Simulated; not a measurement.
# Al(111) / 4 layers Ti(0001) / Al(111): conductance against the length of the lead

Aim: how far does the length of the lead move the conductance of Al(111) / 4 layers Ti(0001) / Al(111), and what does each rung cost?

Calculated with an electronic-structure code; plane-wave DFT, PBE, PAW files; ballistic transport by layer matching (Landauer), zero bias.

## 1. Set-up

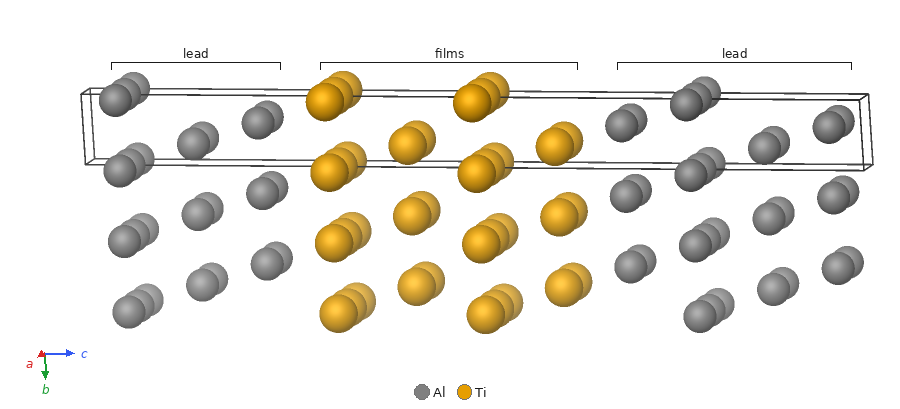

The starting structure, seen from the side, with the c axis across the page (aluminium grey, titanium orange). 2×3×1 cells are drawn. Some periodic images of atoms are drawn too.

The cell holds 11 atoms: 7 Al and 4 Ti. Its edges and angles: a = 2.862 Å, b = 2.862 Å, c = 26.314 Å, α = 90.0°, β = 90.0°, γ = 120.0°. It derives from Al and Ti. Regions: lead, 7 atoms (7 Al); films, 4 atoms (4 Ti). The structure is stacked along c, and the current runs across the ab planes.

## 2. Rung 2

This rung of a ladder sets the length of the lead to 7 layers, coarser than advised. Energies from -0.27 to 0.27 eV in steps of 0.036 eV cover the slope of the Fermi function at 300 K, so the program can form a conductance.

The input, input.yaml:

```yaml
crystal:
  lattice:
    - [2.862347037, 0.0, 0.0]
    - [-1.4311735185, 2.4788652485, 0.0]
    - [0.0, 0.0, 26.3144575999]
  atoms:
    - { symbol: Al, position: [0.0, 0.0, 0.0444070823] }
    - { symbol: Al, position: [0.3333333333, 0.6666666667, 0.1332212469] }
    - { symbol: Al, position: [0.6666666667, 0.3333333333, 0.2220354116] }
    - { symbol: Ti, position: [0.0, 0.0, 0.3137300998] }
    - { symbol: Ti, position: [0.3333333333, 0.6666666667, 0.4083053117] }
    - { symbol: Ti, position: [0.0, 0.0, 0.5028805236] }
    - { symbol: Ti, position: [0.3333333333, 0.6666666667, 0.5974557356] }
    - { symbol: Al, position: [0.6666666667, 0.3333333333, 0.6891504238] }
    - { symbol: Al, position: [0.0, 0.0, 0.7779645884] }
    - { symbol: Al, position: [0.3333333333, 0.6666666667, 0.8667787531] }
    - { symbol: Al, position: [0.6666666667, 0.3333333333, 0.9555929177] }
kpoints:
  mp_grid: { grid: [13, 13, 1] }
hamiltonian:
  xc: pbe
scf:
  occupations: { method: fermi_dirac, width: 0.1 }
output:
  transmission:
    leads: [[0, 1]]
    kmesh: [20, 20]
    e_range: [-0.27, 0.27]
    de: 0.036
```

Started as:

```console
$ dft run input.yaml --threads 4 --pin off --max-ram 8192MiB --backend cpu --events-out ev --progress --plain --runs-dir out
```

Numbers of over 12 decimals in the logs are rounded to 6 here.

What it wrote:

```text
Engine: dft, aarch64-unknown-linux-gnu
Pseudopotentials: kind: paw
Pseudopotential: Al, paw, valence charge 3, recommended cutoff 420 eV (normal), Al.paw
Pseudopotential: Ti, paw, valence charge 12, recommended cutoff 420 eV (normal), Ti.paw
Functional definition: PBE
  parameter kappa = 0.804
  parameter beta = 0.066725
  exchange = pbe_x(kappa = kappa, mu = beta*pi^2/3)
  correlation = pbe_c(beta = beta)
Crystal: 11 atoms, lattice volume = 186.711 Å³
Basis set: ecut = 420 eV, 3651 PW (Γ)
Bands: 46, of which v1, the nominal top of the filled ones, is band 35 counted from 1 (34 counted from 0)
Symmetry: 12 space group operations
Space group: P-3m1 (ITA 164), of the structure as read, at distance tolerance 5.7e-5 Å
k-points: 21 of 169
Non-local potential: Al, projectors of the file, l = 0: 2, l = 1: 2, l = 2: 1
Non-local potential: Ti, projectors of the file, l = 0: 3, l = 1: 2, l = 2: 3, l = 3: 1
PAW form: soft (Blöchl's): semilocal exchange-correlation on the pseudo side does not see the compensation charge
PAW one-centre angular grid: Al, 110 points (default); XC on 64 Gauss nodes
PAW one-centre angular grid: Ti, 590 points (default); XC on 64 Gauss nodes
Initial density: superposition of atomic densities (neutral atoms: chi_scale 0, normalization atom), corrected by the library's trained network
Initial wavefunctions: pseudopotential atomic-orbital guess
Functional: x = pbe(κ = 0.804, μ = 0.219515), c = pbe(β = 0.066725)
SCF iter   1: F=—  HF=-13761.821297 eV  |F-HF|=—  |Δ(HF+E_count)|=         —  Δρ=1.80e-2  dr2=3.48e1  ethr=1.77e-3  ⟨swp⟩=6.8  Hψ=4251  notcnv=0
preconditioner: auto → Kerker (q_TF=auto, 2.311 Å⁻¹)  [metal: Δε(μ)=0.009 eV  Ē_g=4.271 eV  σ=0.100 eV  W_gap=0.02  n_scr=18 (ndim 8)  ℏωp=16.5 eV  f_vac=0.000  D(μ)=9.30/eV (n_scr^D=102)]
SCF iter   2: F=—  HF=-13761.638030 eV  |F-HF|=—  |Δ(HF+E_count)|=   1.83e-1  Δρ=8.34e-3  dr2=9.17e0  ethr=1.77e-3  ⟨swp⟩=1.4  Hψ=1143  notcnv=0
SCF iter   3: F=—  HF=-13761.569954 eV  |F-HF|=—  |Δ(HF+E_count)|=   6.81e-2  Δρ=1.06e-3  dr2=6.13e-2  ethr=1.77e-3  ⟨swp⟩=1.2  Hψ=970  notcnv=0
SCF iter   4: F=—  HF=-13761.569339 eV  |F-HF|=—  |Δ(HF+E_count)|=   6.15e-4  Δρ=3.45e-4  dr2=4.90e-4  ethr=8.89e-5  ⟨swp⟩=1.0  Hψ=1071  notcnv=0
SCF iter   5: F=—  HF=-13761.569337 eV  |F-HF|=—  |Δ(HF+E_count)|=   2.81e-6  Δρ=7.55e-5  dr2=1.13e-4  ethr=7.09e-7  ⟨swp⟩=2.0  Hψ=1168  notcnv=0
SCF iter   6: F=—  HF=-13761.569339 eV  |F-HF|=—  |Δ(HF+E_count)|=   1.93e-6  Δρ=1.85e-5  dr2=2.23e-6  ethr=1.63e-7  ⟨swp⟩=1.0  Hψ=966  notcnv=0
SCF iter   7: F=—  HF=-13761.569356 eV  |F-HF|=—  |Δ(HF+E_count)|=   1.77e-5  Δρ=4.27e-6  dr2=9.04e-8  ethr=1.45e-10  ⟨swp⟩=7.4  Hψ=3023  notcnv=0
SCF iter   8: F=-13761.569356 eV  HF=-13761.569356 eV  |F-HF|=5.50e-9  |Δ(HF+E_count)|=   8.99e-9  Δρ=9.41e-7  dr2=6.12e-9  ethr=1.31e-10  ⟨swp⟩=1.0  Hψ=2393  notcnv=0
SCF 1 converged in 8 iterations: F = -13761.569356 eV  dr2 = 6.12e-9
  greatest PAW one-centre occupation: 0.999 electrons in one spin orbital (limit 2), on the Ti atom at site 5 (counted from 0), in its partial waves of l = 0
transmission: 151 of 1452 steps passed
transmission: 291 of 1452 steps passed
[...]
transmission: 1452 of 1452 steps passed
SCF converged after 8 iterations
Free energy (F): -13761.569356 eV
Harris-Foulkes:  -13761.569356 eV  (|F-HF|=5.50e-9)
Internal energy: -13761.291159 eV  (E = F + TS)
E sigma→0 (E₀):  -13761.430258 eV
Entropy (-TS):   -0.278197 eV (-25.291 meV/atom)
Fermi energy:    9.788892 eV
--- Per-component energies (eV) ---
  E_band       = -683.317016
  E_kinetic    = 1247.187163
  E_local      = -30992.889013  (includes V_loc(G=0)·N_el)
  E_nonlocal   = 104.923070
  E_hartree    = 15178.015867
  E_xc         = -667.177391
  E_vxc        = -689.360613  (∫ρ·V_xc dr)
  E_paw        = -7461.777334  (= ΣΔE_a)
  E_vpaw       = -709.220837  (= ΣTr[D̂ρ^β])
  E_aug_tail   = 0.000449  (compensation charges beyond the density's cutoff)
  E_ewald      = 8830.426030
  E_smearing   = -0.278197  (= −TS)
  E_closure    = -0.000000  (closes the sum)
  Σ components = -13761.569356   (vs F -13761.569356, Δ=0.00e0)
--- Band table (eV; the first three rows and the last of 21) ---
  k-point 0: bands = [... 31 lower, 9.7518, 10.0409, 10.7264, 10.7264, 10.7699, 10.7699, 10.8842, 10.8842, ... 7 higher]
  k-point 1: bands = [... 31 lower, 9.8050, 10.0529, 10.6052, 10.6392, 10.7833, 10.8438, 10.8821, 10.9125, ... 7 higher]
  k-point 2: bands = [... 31 lower, 9.9786, 10.0185, 10.3039, 10.3495, 10.5537, 10.7446, 11.1677, 11.1877, ... 7 higher]
  k-point 20: bands = [... 31 lower, 8.6192, 8.6429, 8.7763, 8.9995, 9.0014, 9.0632, 9.4784, 9.4871, ... 7 higher]
--- Transmission ---
  basis      : 61 plane waves across, 33 finite elements along
  points     : 44, standing for a mesh of 20 x 20
  filling    : by the input's occupations and mesh, since the crystals that have channels conduct as metals do. If one of these is a semiconductor, that mesh has misplaced its level
  energies   : 16 from -0.270000 to 0.270000 eV about the Fermi level, 0.036000 eV apart; the leads are filled to 0.000000 eV, and channels, transmission and decay are at 0.018000 eV
  crystal 0  : Al1, at the sites [0, 1], period 2.3371 Å, over 16.36 Å; its Hamiltonian steps by up to 11.1 meV
    offset         : up to 0.0000 Å between an atom of the period and one for which it stands
    filled         : 50.1 meV under the level at which it is neutral
    channels       : 1.322500e0 a spin
    conductance    : 1.4402e15 S/m² at 300 K; may be off by some 0.0 % by where its bands' edges are placed, 6.4 % from the k-mesh, 1.6 % from the distance to neutral
    slowest decay  : 0.0287 /Å at (0.3500, 0.3000)
  junction   : crystal 0 to crystal 0, -0.70 to 23.28 Å
    transmission   : 2.947123e-1 a spin
    conductance    : 3.2553e14 S/m² at 300 K (3.2740e14 on every other point, 3.2507e14 on every other energy)
    error estimate : 0.1 % from the energy spacing and 0.0 % from band edges of the leads and from resonances (wavevectors taken as independent; lower de), 16.4 % from the k-mesh, 12.4 % from the steps of its leads' Hamiltonians or their offsets (lay more layers), 6.0 % from the distance to neutral
    resistance     : 2.3775e-3 Ω µm² beyond half of each lead's own
```

Wall time 23 s (4 threads of Arm Neoverse V1, shared host); peak memory 0.59 GiB; 84 s of CPU time.

The column dr2 measures how far the density is from self-consistency, as an energy; F and HF (Harris–Foulkes) agree once it is small.

The run finished; it serves as a test, and its numbers are not taken as the result.

## 3. Rung 3

System of this step: Al(111) / 4 layers Ti(0001) / Al(111). The cell holds 14 atoms: 10 Al and 4 Ti. Its edges and angles: a = 2.862 Å, b = 2.862 Å, c = 33.326 Å, α = 90.0°, β = 90.0°, γ = 120.0°. It derives from Al and Ti. Regions: lead, 10 atoms (10 Al); films, 4 atoms (4 Ti). The structure is stacked along c, and the current runs across the ab planes.

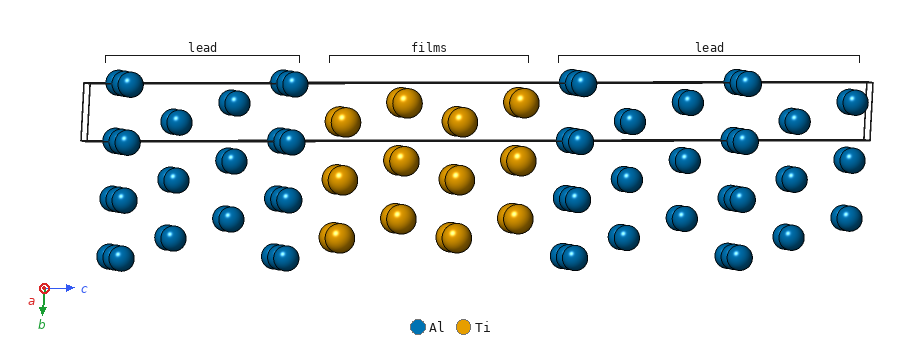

The cell of this step (aluminium blue, titanium orange). 2×3×1 cells are drawn. Some periodic images of atoms are drawn too.

The input, input.yaml:

```yaml
crystal:
  lattice:
    - [2.862347037, 0.0, 0.0]
    - [-1.4311735185, 2.4788652485, 0.0]
    - [0.0, 0.0, 33.3257473074]
  atoms:
    - { symbol: Al, position: [0.0, 0.0, 0.0350644285] }
    - { symbol: Al, position: [0.3333333333, 0.6666666667, 0.1051932856] }
    - { symbol: Al, position: [0.6666666667, 0.3333333333, 0.1753221426] }
    - { symbol: Al, position: [0.0, 0.0, 0.2454509997] }
    - { symbol: Ti, position: [0.3333333333, 0.6666666667, 0.3178543569] }
    - { symbol: Ti, position: [0.6666666667, 0.3333333333, 0.3925322143] }
    - { symbol: Ti, position: [0.3333333333, 0.6666666667, 0.4672100716] }
    - { symbol: Ti, position: [0.6666666667, 0.3333333333, 0.541887929] }
    - { symbol: Al, position: [0.0, 0.0, 0.6142912862] }
    - { symbol: Al, position: [0.3333333333, 0.6666666667, 0.6844201433] }
    - { symbol: Al, position: [0.6666666667, 0.3333333333, 0.7545490003] }
    - { symbol: Al, position: [0.0, 0.0, 0.8246778574] }
    - { symbol: Al, position: [0.3333333333, 0.6666666667, 0.8948067144] }
    - { symbol: Al, position: [0.6666666667, 0.3333333333, 0.9649355715] }
kpoints:
  mp_grid: { grid: [13, 13, 1] }
hamiltonian:
  xc: pbe
scf:
  occupations: { method: fermi_dirac, width: 0.1 }
output:
  transmission:
    leads: [[0, 1]]
    kmesh: [20, 20]
    e_range: [-0.27, 0.27]
    de: 0.036
```

What it wrote:

```text
[...]
Crystal: 14 atoms, lattice volume = 236.459 Å³
Basis set: ecut = 420 eV, 4635 PW (Γ)
Bands: 53, of which v1, the nominal top of the filled ones, is band 39 counted from 1 (38 counted from 0)
Symmetry: 12 space group operations
[...]
k-points: 21 of 169
[...]
SCF iter   1: F=—  HF=-15374.417808 eV  |F-HF|=—  |Δ(HF+E_count)|=         —  Δρ=1.84e-2  dr2=6.38e1  ethr=1.77e-3  ⟨swp⟩=7.1  Hψ=5035  notcnv=0
[...]
SCF iter   8: F=-15374.097411 eV  HF=-15374.097411 eV  |F-HF|=1.16e-8  |Δ(HF+E_count)|=   1.16e-8  Δρ=1.17e-6  dr2=1.22e-8  ethr=1.28e-10  ⟨swp⟩=6.6  Hψ=2962  notcnv=0
SCF 1 converged in 8 iterations: F = -15374.097411 eV  dr2 = 1.22e-8
[...]
transmission: 187 of 1848 steps passed
transmission: 371 of 1848 steps passed
[...]
transmission: 1848 of 1848 steps passed
SCF converged after 8 iterations
Free energy (F): -15374.097411 eV
[...]
Internal energy: -15373.778773 eV  (E = F + TS)
E sigma→0 (E₀):  -15373.938092 eV
Entropy (-TS):   -0.318638 eV (-22.760 meV/atom)
Fermi energy:    9.387225 eV
[...]
--- Band table (eV; the first three rows and the last of 21) ---
  k-point 0: bands = [... 35 lower, 9.4115, 9.6501, 10.3358, 10.3358, 10.3769, 10.3769, 10.4893, 10.4893, ... 10 higher]
  k-point 1: bands = [... 35 lower, 9.5022, 9.6626, 10.2139, 10.2459, 10.3880, 10.4533, 10.4892, 10.5186, ... 10 higher]
  k-point 2: bands = [... 35 lower, 9.5953, 9.7481, 9.9119, 9.9650, 10.1598, 10.3526, 10.7772, 10.7951, ... 10 higher]
  k-point 20: bands = [... 35 lower, 8.1509, 8.2331, 8.2676, 8.3343, 8.3967, 8.6145, 8.6427, 8.7263, ... 10 higher]
--- Transmission ---
  basis      : 61 plane waves across, 42 finite elements along
  points     : 44, standing for a mesh of 20 x 20
[...]
filled         : 44.4 meV under the level at which it is neutral
    channels       : 1.322500e0 a spin
[...]
slowest decay  : 0.0259 /Å at (0.3500, 0.3000)
  junction   : crystal 0 to crystal 0, -1.64 to 29.35 Å
    transmission   : 2.966470e-1 a spin
[...]
resistance     : 2.3797e-3 Ω µm² beyond half of each lead's own
```

Elapsed: 28 s, on 4 threads; peak memory 0.72 GiB.

Numbers from this step:

```yaml
free_energy: -15374.0974 eV
energy_at_zero_smearing: -15373.9381 eV
fermi_energy: 9.387 eV
cell_area: 7.095 Å²
step_of_the_lead_s_potential: 3.5 meV
ballistic_conductance_of_the_lead: 1.44e15 S/m²
estimated_errors_of_the_lead_s_conductance: 0, 6.4, 1.4 % (band edges, k-mesh, distance from neutral)
lead_conductance_per_cell: 1.321 G₀
conductance_of_the_junction: 3.25e14 S/m²
junction_conductance_per_cell: 0.2980 G₀
estimated_errors_of_the_junction_s_conductance: 0.4, 0, 16.6, 4.2, 4.1 % (energy step, band edges, k-mesh, leads' steps, distance from neutral)
area_resistance_that_the_stack_adds_contact_term_taken_off_spin_by_spin: 2.380 fΩ m²
```

Per spin. Transmission, zone mean against energy, zero at the Fermi level:

```csv
energy (eV),"transmission, zone mean"
-0.270,0.339
-0.234,0.287
-0.198,0.317
-0.162,0.354
-0.126,0.365
-0.090,0.357
-0.054,0.281
-0.018,0.281
0.018,0.297
0.054,0.317
0.090,0.330
0.126,0.330
0.162,0.346
0.198,0.367
0.234,0.398
0.270,0.414
```

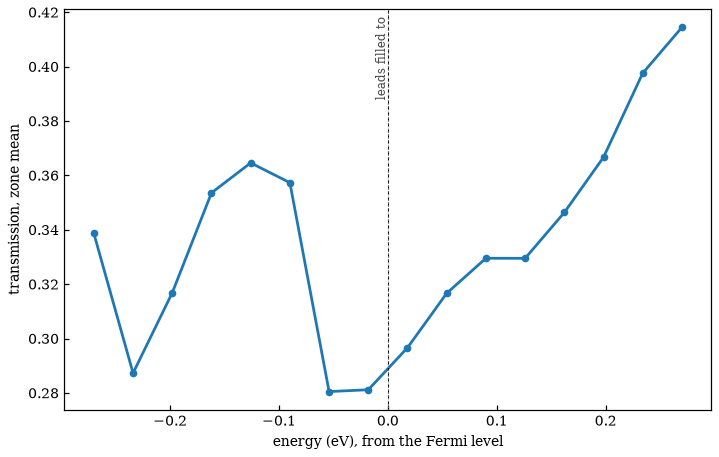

Transmission, zone mean against energy.

The lead's potential steps by 3.5 meV from period to period, small in itself. The program estimates the junction's conductance to 17 % from the k-mesh, 4.1 % from the leads' distance from neutral and 4.2 % from their steps.

## 4. Rung 4

This rung of a ladder sets the length of the lead to 13 layers.

System of this step: Al(111) / 4 layers Ti(0001) / Al(111). The cell holds 17 atoms: 13 Al and 4 Ti. Its edges and angles: a = 2.862 Å, b = 2.862 Å, c = 40.337 Å, α = 90.0°, β = 90.0°, γ = 120.0°. It derives from Al and Ti. Regions: lead, 13 atoms (13 Al); films, 4 atoms (4 Ti). The structure is stacked along c, and the current runs across the ab planes.

The input, input.yaml:

```yaml
crystal:
  lattice:
    - [2.862347037, 0.0, 0.0]
    - [-1.4311735185, 2.4788652485, 0.0]
    - [0.0, 0.0, 40.3370370149]
  atoms:
    - { symbol: Al, position: [0.0, 0.0, 0.0289696113] }
    - { symbol: Al, position: [0.3333333333, 0.6666666667, 0.086908834] }
    - { symbol: Al, position: [0.6666666667, 0.3333333333, 0.1448480567] }
    - { symbol: Al, position: [0.0, 0.0, 0.2027872793] }
    - { symbol: Al, position: [0.3333333333, 0.6666666667, 0.260726502] }
    - { symbol: Al, position: [0.6666666667, 0.3333333333, 0.3186657246] }
    - { symbol: Ti, position: [0.0, 0.0, 0.3784840992] }
    - { symbol: Ti, position: [0.3333333333, 0.6666666667, 0.4401816255] }
    - { symbol: Ti, position: [0.0, 0.0, 0.5018791518] }
    - { symbol: Ti, position: [0.3333333333, 0.6666666667, 0.5635766782] }
    - { symbol: Al, position: [0.6666666667, 0.3333333333, 0.6233950527] }
    - { symbol: Al, position: [0.0, 0.0, 0.6813342754] }
    - { symbol: Al, position: [0.3333333333, 0.6666666667, 0.739273498] }
    - { symbol: Al, position: [0.6666666667, 0.3333333333, 0.7972127207] }
    - { symbol: Al, position: [0.0, 0.0, 0.8551519433] }
    - { symbol: Al, position: [0.3333333333, 0.6666666667, 0.913091166] }
    - { symbol: Al, position: [0.6666666667, 0.3333333333, 0.9710303887] }
kpoints:
  mp_grid: { grid: [13, 13, 1] }
hamiltonian:
  xc: pbe
scf:
  occupations: { method: fermi_dirac, width: 0.1 }
output:
  transmission:
    leads: [[0, 1]]
    kmesh: [20, 20]
    e_range: [-0.27, 0.27]
    de: 0.036
```

What it wrote:

```text
[...]
Crystal: 17 atoms, lattice volume = 286.206 Å³
Basis set: ecut = 420 eV, 5619 PW (Γ)
Bands: 61, of which v1, the nominal top of the filled ones, is band 44 counted from 1 (43 counted from 0)
Symmetry: 12 space group operations
[...]
k-points: 21 of 169
[...]
--- Transmission ---
  basis      : 61 plane waves across, 50 finite elements along
  points     : 44, standing for a mesh of 20 x 20
[...]
filled         : 53.2 meV under the level at which it is neutral
    channels       : 1.322500e0 a spin
[...]
slowest decay  : 0.0307 /Å at (0.3500, 0.3000)
  junction   : crystal 0 to crystal 0, -0.70 to 37.30 Å
    transmission   : 2.954134e-1 a spin
[...]
resistance     : 2.3850e-3 Ω µm² beyond half of each lead's own
[key lines of the parts left out:]
SCF converged after 8 iterations
Free energy (F): -16986.610074 eV
Fermi energy:    9.116393 eV
```

It took 34 s on 4 threads; peak memory 0.9 GiB; 2.1 min of CPU time.

Numbers from this step:

- free energy: -16986.6101 eV
- energy at zero smearing: -16986.4230 eV
- Fermi energy: 9.116 eV
- step of the lead's potential: 1.6 meV
- estimated errors of the lead's conductance: 0, 6.3, 1.7 % (band edges, k-mesh, distance from neutral)
- lead conductance per cell: 1.318 G₀
- junction conductance per cell: 0.2974 G₀
- estimated errors of the junction's conductance: 0.2, 0, 16.5, 1.9, 5.1 % (energy step, band edges, k-mesh, leads' steps, distance from neutral)
- area resistance that the stack adds (contact term taken off, spin by spin): 2.385 fΩ m²

The conductance of the junction is 3.2e14 S/m², 0.22 % under the 3.3e14 S/m² of the last finished run, within the error estimates, leads' steps apart, of 17 and 16 %.

[end of part 1 of 2]

[Logs are printed without paths, hosts, clocks, repeated set-up lines and the standing remarks that a program may print on its own settings, such as how far it seeks lower states.]

[Hosts, paths, dates, database ids (printed as entryN), source tags and the programs' standing remarks are cut or masked in the printed files.]
